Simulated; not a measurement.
# Calculations on CH$_{9}$NOSi

Part 1: Relaxation

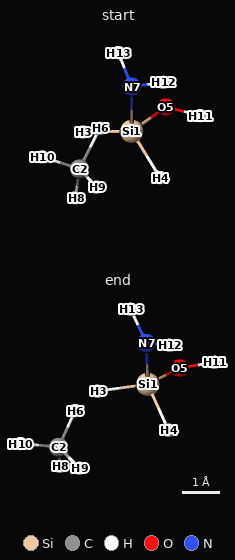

The structure of CH9NOSi (started from a transition state, displaced along its imaginary mode) before (top) and after (bottom) a relaxation, at one scale.

The picture is a ball-and-stick view, seen from a free direction.

Level of theory: RKS PBE0-D4/def2-TZVP.

Input file:
```yaml
crystal:
  periodic: [false, false, false]
  atoms:
    - {symbol: Si, position_ang: [0.368605, 0.769649, 0.156368]}
    - {symbol: C, position_ang: [-0.627874, -1.341740, 0.862676]}
    - {symbol: H, position_ang: [1.464929, 0.214453, 1.001499]}
    - {symbol: H, position_ang: [-0.949486, 1.223544, 0.726293]}
    - {symbol: O, position_ang: [1.068738, 2.208544, -0.265030]}
    - {symbol: H, position_ang: [-0.259517, -0.983670, -0.246815]}
    - {symbol: N, position_ang: [0.211790, -0.151661, -1.371747]}
    - {symbol: H, position_ang: [-0.520036, -0.876143, 1.863752]}
    - {symbol: H, position_ang: [-1.696433, -1.502840, 0.729387]}
    - {symbol: H, position_ang: [-0.088928, -2.281974, 0.923098]}
    - {symbol: H, position_ang: [0.450357, 2.900158, -0.474712]}
    - {symbol: H, position_ang: [-0.494322, 0.158087, -2.031601]}
    - {symbol: H, position_ang: [1.072278, -0.336306, -1.873269]}
basis:
  gaussian: {orbitals: def2-TZVP}
hamiltonian: {xc: pbe0, dispersion: d4}
relax: {f_tol: 0.005, max_steps: 200}
```

Command:
```bash
dft run in.yaml --threads 4 --pin off --events-out ev --progress --plain --max-ram 9574MiB
```

### Describe what moved and what it gained.

H10 moves most after the best rigid fit: 1.04 Å. By element the largest moves are H 1.04 Å, C 0.85 Å, Si 0.65 Å, O 0.63 Å, N 0.61 Å. Near-neighbour distances that change, for instance: Si1–C2 2.439 → 3.938 Å, H6–N7 1.476 → 2.921 Å, Si1–H6 1.906 → 3.256 Å, C2–H6 1.223 → 1.090 Å. Bond angles that change, for instance: H6–C2–H8 131.8° → 109.4°, O5–Si1–N7 105.5° → 116.5°, H6–C2–H10 98.9° → 109.7°. Among other motions, groups turn about Si1–O5 by about 30°. After 16 accepted moves (17 points after the start) the energy has fallen by 44.2 kcal/mol. The largest force component goes from 2.3 to 0.0033 eV/Å. The line search rejected the trial step at point 6 of the run, counted from 0.

Part 2: Relaxation

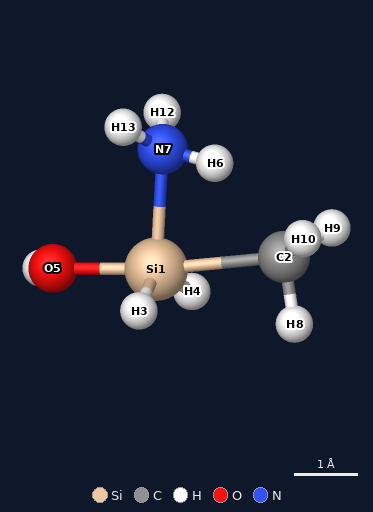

Starting structure of CH9NOSi (started from a transition state, displaced along its imaginary mode). The picture is a ball-and-stick view, seen at a tilt.

Level of theory: RKS PBE0-D4/def2-TZVP.

The input:
```yaml
crystal:
  periodic: [false, false, false]
  atoms:
    - {symbol: Si, position_ang: [0.294475, 0.680976, 0.360853]}
    - {symbol: C, position_ang: [-0.588138, -1.200416, 0.960770]}
    - {symbol: H, position_ang: [1.529700, 0.234774, 1.030211]}
    - {symbol: H, position_ang: [-0.996770, 1.288334, 0.746804]}
    - {symbol: O, position_ang: [1.025229, 2.106223, -0.277308]}
    - {symbol: H, position_ang: [-0.130271, -0.913041, -0.828457]}
    - {symbol: N, position_ang: [0.168978, -0.239714, -1.357909]}
    - {symbol: H, position_ang: [-0.568612, -0.922732, 2.015666]}
    - {symbol: H, position_ang: [-1.647398, -1.432791, 0.721819]}
    - {symbol: H, position_ang: [-0.064100, -2.184234, 0.907524]}
    - {symbol: H, position_ang: [0.447344, 2.859625, -0.451497]}
    - {symbol: H, position_ang: [-0.522921, 0.118907, -2.000665]}
    - {symbol: H, position_ang: [1.052584, -0.395811, -1.827912]}
basis:
  gaussian: {orbitals: def2-TZVP}
hamiltonian: {xc: pbe0, dispersion: d4}
relax: {f_tol: 0.005, max_steps: 200}
```

Launched with:
```bash
dft run in.yaml --threads 4 --pin off --events-out ev --progress --plain --max-ram 9574MiB
```

Question: Predict the outcome.

Answer: After 41 accepted moves (46 points after the start) the energy has fallen by 2.196 eV. Largest force component: 6 eV/Å at the start, 0.0027 eV/Å at the end. The line search rejected the trial steps at points 16, 18, 23, 27, 31 of the run, counted from 0. The forces were under the threshold at step 42 (counted from 0), but the run went on from there. H6 moves most after the best rigid fit: 1.97 Å. Largest moves by element: H 1.97 Å, O 1.29 Å, N 1.10 Å, Si 0.89 Å, C 0.51 Å. Near-neighbour distances that change, for instance: Si1–H6 2.034 → 4.532 Å, Si1–N7 1.954 → 3.800 Å, Si1–C2 2.163 → 1.850 Å, H6–N7 0.907 → 1.012 Å. Bonds break, among them: Si1–N7 (1.95 → 3.80 Å). Bond angles that change, for instance: C2–Si1–O5 174.1° → 107.3°, H3–Si1–H4 137.5° → 107.2°, C2–Si1–H4 85.9° → 112.1°. The run took 4.4 min on 4 threads of Intel Xeon @ 2.50GHz, with other jobs on the host.

Step by step:

```
step  E − E(0), eV  largest force component, eV/Å      note
   0        0.0000                         5.9951          
   1       -0.6871                         0.9797          
   2       -0.9265                         1.1803          
   3       -1.0803                         1.4911          
   4       -1.2194                         0.8228          
   5       -1.3223                         1.0017          
   6       -1.4324                         1.1843          
   7       -1.5984                         0.9634          
   8       -1.7466                         0.8063          
   9       -1.8770                         0.9706          
  10       -1.9753                         0.4739          
  12       -2.0874                         0.3130          
  14       -2.1172                         0.6686          
  16       -2.1181                         0.5524  rejected
  18       -2.1408                         0.6704  rejected
  19       -2.1542                         0.0483          
  21       -2.1626                         0.1028          
  23       -2.1644                         0.4628  rejected
  25       -2.1784                         0.1522          
  27       -2.1781                         0.4550  rejected
  29       -2.1870                         0.1796          
  31       -2.1865                         0.3445  rejected
  33       -2.1917                         0.0553          
  35       -2.1935                         0.0862          
  37       -2.1949                         0.0750          
  38       -2.1951                         0.0770          
  40       -2.1958                         0.0512          
  42       -2.1960                         0.0050          
  44       -2.1961                         0.0070          
  46       -2.1961                         0.0027
```

The structure at the end:

```xyz
13

Si    0.1154    0.8850    1.2100
C    -0.6889   -0.7809    1.2255
H     1.5782    0.7805    1.4788
H    -0.4592    1.7960    2.2432
O    -0.1386    1.5421   -0.2962
H    -0.1647   -1.2844   -2.7596
N     0.5147   -1.0025   -2.0641
H    -0.4936   -1.2906    2.1725
H    -1.7704   -0.6936    1.0990
H    -0.2879   -1.3847    0.4065
H     0.0881    2.4661   -0.4065
H     0.2898   -0.0521   -1.7870
H     1.4172   -0.9807   -2.5222
```

After the run, drawn alike:

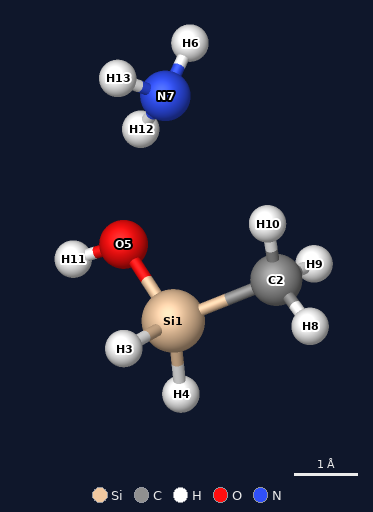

Part 3: Reaction

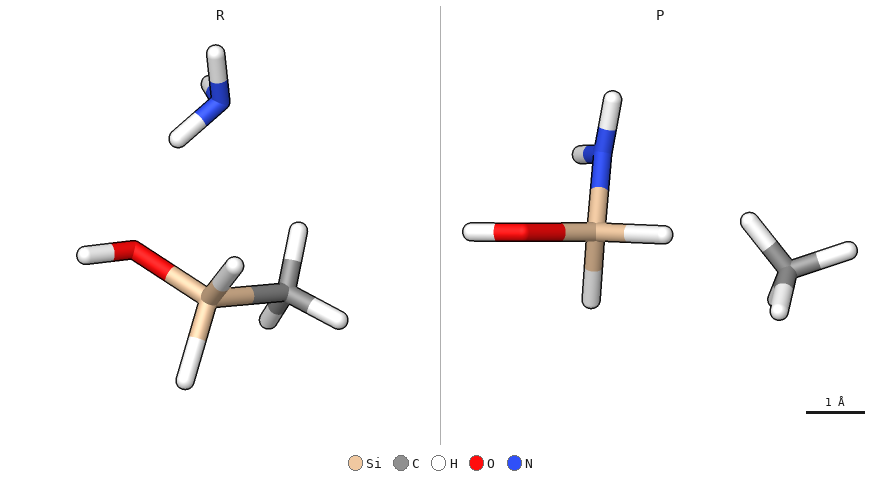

Reactant (R) and product (P) of one elementary step of CH$_{9}$NOSi. A stick model, seen at a tilt.

Stationary points at PBE0-D4/def2-TZVP, single-point energies with CCSD(T)/CBS, SPW92 (LDA), r2SCAN0-D4, RPA@PBE (def2-TZVPP where no basis is named). The energies are electronic, without zero-point or thermal terms, and both ends are the minima reached downhill from the saddle, with any fragments still in contact. CCSD(T)/CBS stands for a frozen-core estimate: MP2 correlation extrapolated from def2-TZVPP and def2-QZVPP, CCSD(T) minus MP2 from the smaller set.

**Predict the saddle point between them and the barrier.**

Counted by bonded pieces, R holds CH₆OSi + NH₃ and P holds CH₄ + SiH₅NO. From R over the saddle to P, bonds form: N–Si (3.80 → 1.87 → 1.71 Å), C–H (4.05 → 1.54 → 1.09 Å). Bonds break: C–Si (1.85 → 2.30 → 3.94 Å), H–N (1.01 → 1.18 → 2.92 Å). The saddle has one imaginary mode, 1251i cm⁻¹. With CCSD(T)/CBS the barrier is 51.3 kcal/mol from R and 64.7 kcal/mol from P, and P lies 13.4 kcal/mol below R.

```
      level  barrier from R (kcal/mol)  barrier from P (kcal/mol)  P less R (kcal/mol)
CCSD(T)/CBS                       51.3                       64.7                −13.4
SPW92 (LDA)                       35.5                       46.8                −11.3
 r2SCAN0-D4                       48.8                       62.1                −13.3
    RPA@PBE                       51.9                       64.8                −12.9
```

Against CCSD(T)/CBS, RPA@PBE comes closest on the barrier from R (+0.6 kcal/mol) and SPW92 (LDA) misses most (−15.8 kcal/mol).

The saddle point in the same view, with dashed sticks for the bonds that form or break:

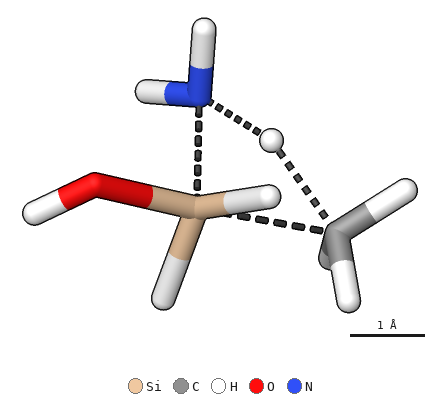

Limits of the set-up: the start holds two separate molecules, 2.2 Å apart at their closest, whose relative position is a soft coordinate.
